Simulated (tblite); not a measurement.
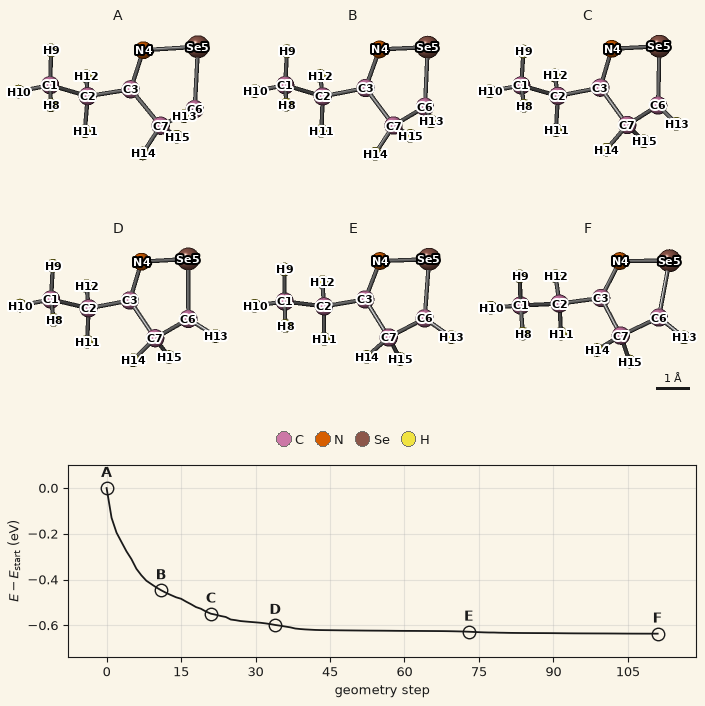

Frames of a relaxation of C5H8NSe (multiplicity 2), marked on the history of the run. The picture is a ball-and-stick view, seen at a tilt.

Level of theory: tblite, GFN2-xTB geometry optimisation, gas phase. 

Question: Describe the path.

Answer: After 111 geometry steps the energy has fallen by 0.636 eV. The largest move after the best rigid fit is that of H13, 1.07 Å. Largest moves by element: H 1.07 Å, C 0.49 Å, N 0.39 Å, Se 0.15 Å. Some distances before and after: Se5–C6 1.936 → 1.846 Å, C6–H13 1.123 → 1.073 Å, N4–Se5 1.865 → 1.816 Å, C1–H10 1.122 → 1.087 Å. Bond angles that change, for instance: C7–C6–H13 109.8° → 123.3°, Se5–C6–H13 108.1° → 121.3°, Se5–C6–C7 107.3° → 111.3°. Among other motions, torsion angles change about C2–C3 by about 40°. From step 0 to 11: H13 moves most (0.40 Å), energy −0.447 eV. From step 11 to 21: H13 moves most (0.38 Å), energy −0.102 eV. From step 21 to 34: H13 moves most (0.39 Å), energy −0.049 eV. From step 34 to 73: Se and H atoms move most (0.24 Å), energy −0.029 eV. From step 73 to 111: H atoms move most (0.29 Å), energy −0.008 eV.

The GFN2-xTB geometry optimisation behind this (15 atoms in its input) took 0.53 s of wall time on one thread of Arm Neoverse V2, with a peak memory of 0.18 GiB. The host was shared with other jobs.
